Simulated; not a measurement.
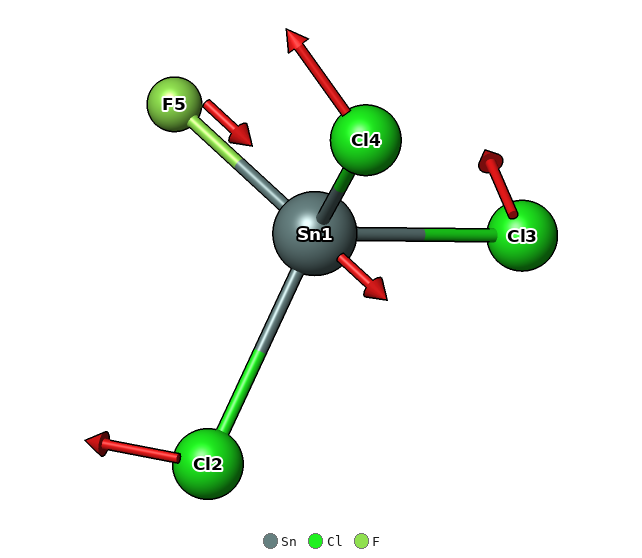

The arrows show one normal mode. Harmonic vibrations computed with RKS PBE0-D4/def2-TZVP, core potentials on Sn at a stationary point of the same level.

Q: What kind of motion is it?

A: Mostly angle bending.

Q: At what wavenumber does it lie?

A: 123 cm⁻¹; it is mode 3 of 9 counted from the lowest.

Timing: the PBE0-D4/def2-TZVP vibrational analysis behind this (5 atoms in its input) took 63 s (wall time) on 8 threads of Intel Xeon at 2.5 GHz. The host was shared, so the time is rough. The program was a development build.
